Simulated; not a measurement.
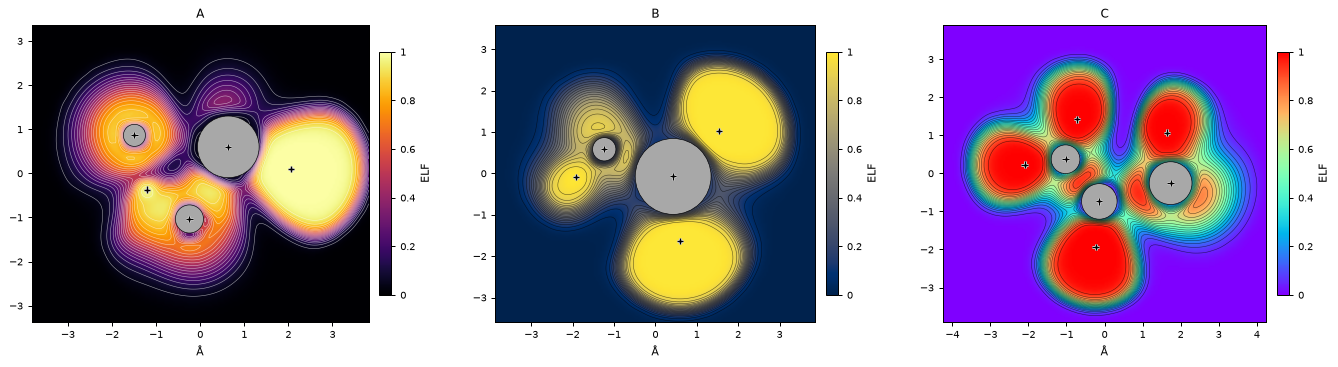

The electron localisation function of 3 systems, each on a plane through atoms (crosses mark nuclei in the plane; grey discs cover the cores).

Theory: RKS PBE0-D4/def2-TZVPP.

System 1: H6NSi···F, the plane of atoms Si1, N7 and H6. A transition-state structure; geometry: PBE0-D4/def2-TZVP.

```xyz
9

Si   -0.5883   -0.0365   -0.6270
F     1.4022    0.7152   -0.8880
H    -0.1408   -1.0279   -1.6238
H    -1.8907   -0.6133   -0.1343
H    -0.9544    1.3435   -0.9986
H     1.2300    0.3417    0.3047
N     0.3782   -0.1222    0.9557
H     0.5418   -1.0580    1.3059
H     0.0218    0.4575    1.7055
```

System 2: CH5BS, the plane of atoms B1, C3 and H8. The product side of a reaction path; geometry: PBE0-D4/def2-TZVP.

```xyz
8

B    -0.5841    0.5043   -0.0900
S    -0.4375   -0.9005    1.2415
C     0.3143    0.3673   -1.1808
H     0.1591   -0.3354    2.3172
H    -1.5050    1.2094    0.1905
H     0.6998   -1.4851    0.8252
H     0.2595    1.0268   -2.0426
H     1.0937   -0.3867   -1.2610
```

System 3: GaH3O···CH4, the plane of atoms H3, Ga1 and H4. The reactant side of a reaction path; geometry: PBE0-D4/def2-TZVP.

```xyz
10

Ga   -0.7630    0.4212   -1.3273
O     0.8354    1.1098   -1.7538
H    -1.0690   -1.0383   -1.8040
H    -1.6981    1.4117   -0.5764
H     0.9407    0.1058    0.9175
C     0.2562   -0.4775    1.5364
H     1.3995    0.5059   -2.2404
H     0.8339   -1.0162    2.2872
H    -0.2840   -1.2104    0.9321
H    -0.4519    0.1878    2.0287
```

### Match each panel to its system.

Panel A is system 1, H6NSi···F: the plane holds Si, F, H and N. F2···H6 (1.26 Å): the ELF climbs to about 0.90 towards the hydrogen, whose own shell it is. Panel B is system 3, GaH3O···CH4: the plane holds Ga, O and H. Ga–O (1.79 Å): the ELF peaks at about 0.85 in the valence shell of O, 0.6 Å from its nucleus, and is about 0.20 at the midpoint. Panel C is system 2, CH5BS: the plane holds B, S, C and H. C–B (1.42 Å): the ELF peaks at about 0.95 between the atoms; localised, covalent bonding.

Time and hardware: 3 timed runs behind this (PBE0-D4/def2-TZVPP; inputs of 8 to 10 atoms) took 1.7 to 2.5 s of wall time each, on 2 to 4 threads of Arm Neoverse V1. Launch command of the longest: `dft run in.yaml --threads 2 --pin off --events-out ev --progress --plain --max-ram 4352MiB`. The hosts were shared with other jobs. The program was a development build.
